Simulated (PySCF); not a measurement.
C₅H₆O₂Si

Input

```
{"job": {"kind": "uv", "xc": "PBE0", "basis": "def2-SVPD", "nstates": 8, "ntriplets": 3}, "charge": 0, "multiplicity": 1}
O      0.710774     2.340425    -0.218682
C      0.705266     1.151052    -0.018812
C      1.781424     0.190093    -0.379149
C      1.519732    -1.013669     0.130565
C      0.239692    -0.989681     0.887457
O     -0.206774    -1.879567     1.568182
C     -0.377048     0.348783     0.631159
Si    -1.847316     0.148376    -0.603984
H      2.637175     0.486649    -0.960927
H      2.117400    -1.905416     0.051715
H     -0.777980     0.816238     1.529095
H     -2.834063    -0.702441     0.050942
H     -1.315511    -0.480200    -1.814627
H     -2.353447     1.488885    -0.875099
```

Run with:

```sh
OMP_NUM_THREADS=1 python probes_run.py task.json out
```

Geometry: GFN2-xTB.

Computed with PBE0/def2-SVPD, SCF density, gas phase (PySCF).

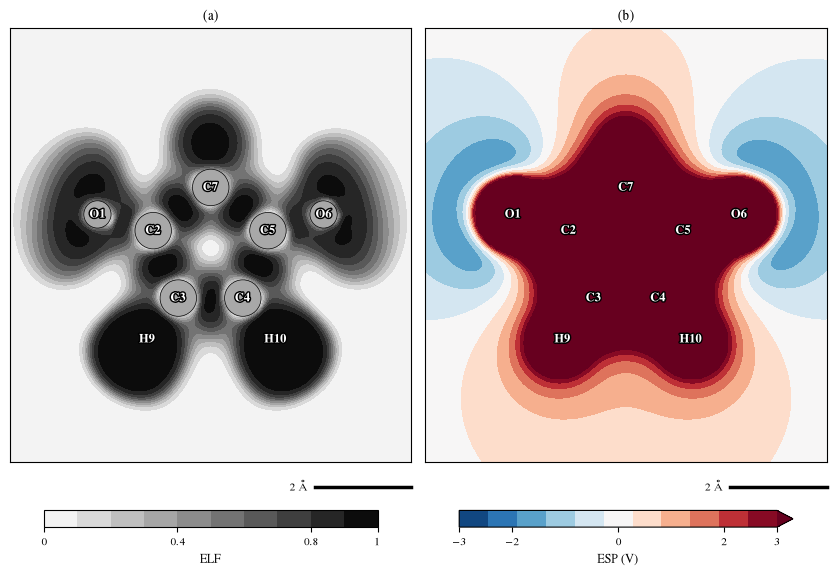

Figure 1. (a) ELF; (b) molecular electrostatic potential on the plane of atoms C2, C3 and H9. Grey discs cover the atomic cores in the ELF map.

Q: Describe what can be read from this map.

A: The plane passes through O, C and H nuclei. C–O (1.21 Å): the ELF peaks at about 0.85 between the atoms; a multiple bond. C–C (1.33 Å): the ELF peaks at about 0.95 between the atoms; a multiple bond. C–H (1.08 Å): the ELF climbs to about 1 towards the hydrogen, as it does in any bond to H (an ordinary covalent bond to hydrogen). C–C (1.49 Å): the ELF peaks at about 0.95 between the atoms (localised, covalent bonding). The ELF also peaks beside O1 and O6, away from the bonds: lone-pair regions. In this plane, outside the dense part of the molecule, the potential is most negative (−1.8 V) near O1 and O6.

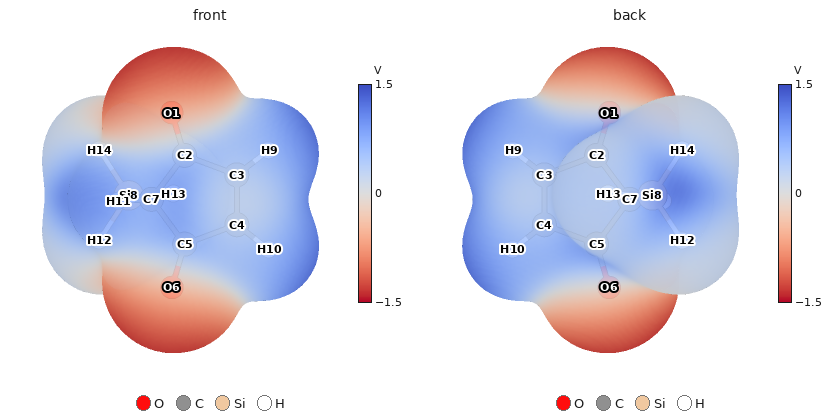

Figure 2. The electrostatic potential painted on the density surface at 0.001 e/bohr³, seen from the front and from behind; red is negative and blue positive.

Q: Describe the electrostatic potential map.

A: The most negative region (about −1.3 V) lies over O1 and O6, the most positive (about +1.2 V) over Si8, H9 and H10.

The TDDFT PBE0/def2-SVPD run behind this (14 atoms in its input) needed 81 s of wall time on one thread of Arm Neoverse N1, with a peak memory of 0.86 GiB. The host was shared with other jobs.
